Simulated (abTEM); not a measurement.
# Diffracted beams against thickness: Al along [110]

Al in the cubic space group Fm3̄m, a = 4.050 Å. A parallel beam of 300 keV electrons enters along [110]; the intensities behind ever thicker crystals come from a multislice simulation (abTEM), averaged over 3 snapshots of vibrating atoms. Each diffracted beam stands for itself alone; its equivalents by symmetry are as strong.

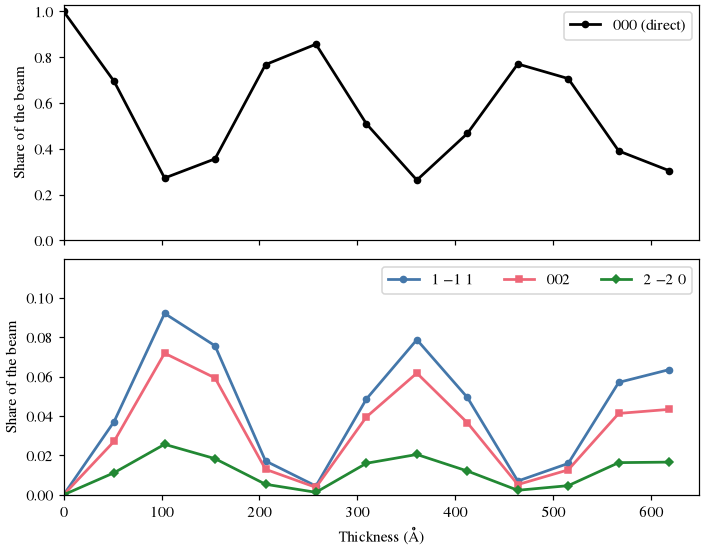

The direct beam falls to 27 % near 103 Å and is back at 86 % near 258 Å. This swing comes from repeated scattering: what leaves the direct beam returns to it further down. The strongest diffracted beam, 1 −1 1, reaches 9.2 % at 103 Å. The potential includes the change by bonding. With free atoms instead, the largest difference among the thicknesses shown is on 000 at 567 Å: 43.2 instead of 39.0 %.

Measured cost: 48 s on 1 thread of Arm Neoverse V1, shared host (abTEM, diffraction pattern, Al).
